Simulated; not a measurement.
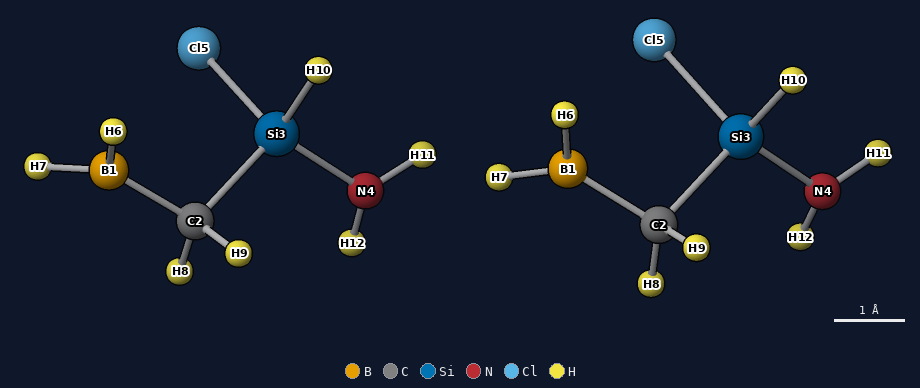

Two geometries of CH₇BClNSi, drawn at one scale. One is the start of a relaxation, the other its converged end. Style: ball-and-stick. Shown at a tilt.

These are results of an electronic-structure code, RKS PBE0-D4/def2-TZVP, not measurements. Set-up: force threshold 0.005 eV/Å; at most 150 steps.

Q: Which of the two is the end point?

A: The left one is the relaxed one. The start comes from PBE-D4/def2-SVP. The atom that moves furthest after the best rigid fit is H6 (0.39 Å). By element the largest moves are H 0.39 Å, Cl 0.36 Å, B 0.16 Å, C 0.14 Å, Si 0.13 Å, N 0.12 Å. Near-neighbour distances that change, for instance: Si3–Cl5 2.125 → 2.079 Å, Si3–N4 1.727 → 1.703 Å, B1–H6 1.219 → 1.198 Å, C2–Si3 1.887 → 1.869 Å. Among the angles between lasting bonds that change: B1–C2–Si3 104.6° → 109.5°, Si3–C2–H8 108.3° → 106.2°, C2–Si3–Cl5 105.5° → 107.6°. After 18 accepted moves (21 points after the start) the energy has fallen by 6.48 kJ/mol. Largest force component: 0.56 eV/Å at the start, 0.004 eV/Å at the end. The line search rejected the trial steps at points 8, 10, 20 of the run, counted from 0.

Time and hardware: the PBE0-D4/def2-TZVP relaxation behind this (12 atoms in its input) took 72 s of wall time on 4 threads of Arm Neoverse V2. Launch command: `dft run in.yaml --threads 4 --pin off --events-out ev --progress --plain --max-ram 10444MiB`. The host was shared, and the program was a development build.
